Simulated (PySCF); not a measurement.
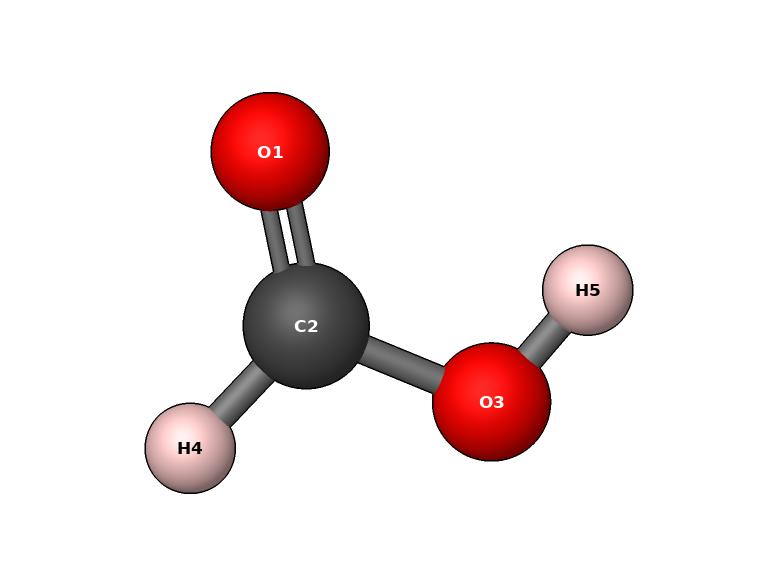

The questions are on isotropic NMR shieldings of the O atoms. Computed geometry: PBE0-D3(BJ)/def2-SVP optimisation. No frequency run is at hand to confirm it as a minimum. Method: GIAO ωB97X-D/pcSseg-2 NMR shielding, non-relativistic, gas phase (PySCF 2.14.0).

List the isotropic NMR shieldings of the O atoms.

| atom | σ (ppm) |
| --- | --- |
| O1 | −107.4 |
| O3 | 119.4 |

The wB97X-D/pcSseg-2 NMR shielding run behind this (5 atoms in its input) took 4.5 s of wall time on one thread (processor not recorded).
